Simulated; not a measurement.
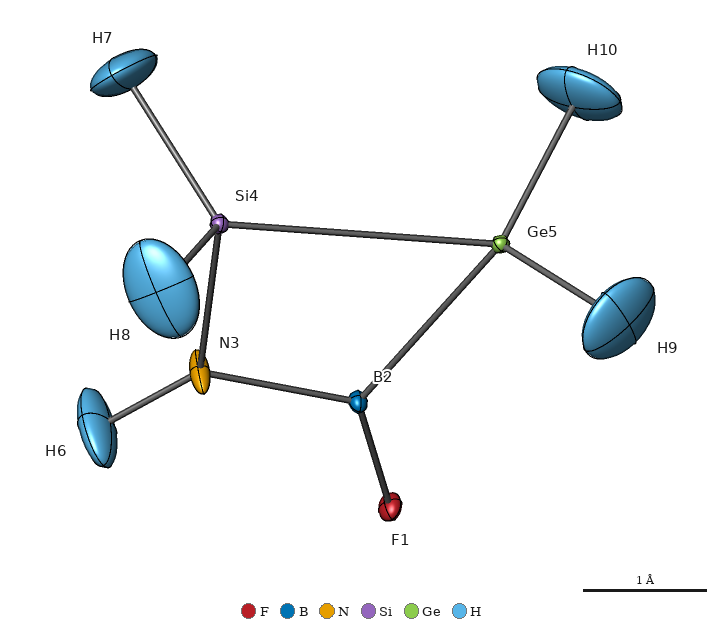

Displacement ellipsoids at the 50 % level, from the internal vibrations of the free molecule (harmonic, no overall translation or rotation; no half-axis is drawn under 0.075 Å). Vibrations computed with RKS PBE0-D4/def2-TZVP. Temperature: 400 K.

Which atom moves most?

H7, H8, with U_eq = 0.0404 Å².

Does H6 move more along its bond or across it?

Across it: the root-mean-square amplitude is 0.083 Å along the bond and up to 0.270 Å across, since bending and torsion are softer than stretching.

List U_eq and the three principal root-mean-square amplitudes for each kind of atom.

```
   atom  U_eq (Å²)   rms amplitudes (Å)
     F1     0.0049  0.041, 0.069, 0.090
     B2     0.0032  0.047, 0.049, 0.071
     N3     0.0095  0.037, 0.052, 0.157
    Si4     0.0022  0.036, 0.044, 0.057
    Ge5    0.00044  0.012, 0.020, 0.028
     H6     0.0326  0.082, 0.135, 0.270
 H7, H8     0.0404  0.094, 0.192, 0.275
H9, H10     0.0381  0.089, 0.208, 0.252
```

The PBE0-D4/def2-TZVP vibrational analysis behind this (10 atoms in its input) took 3.3 min on 4 threads (processor not recorded). The program was a development build.
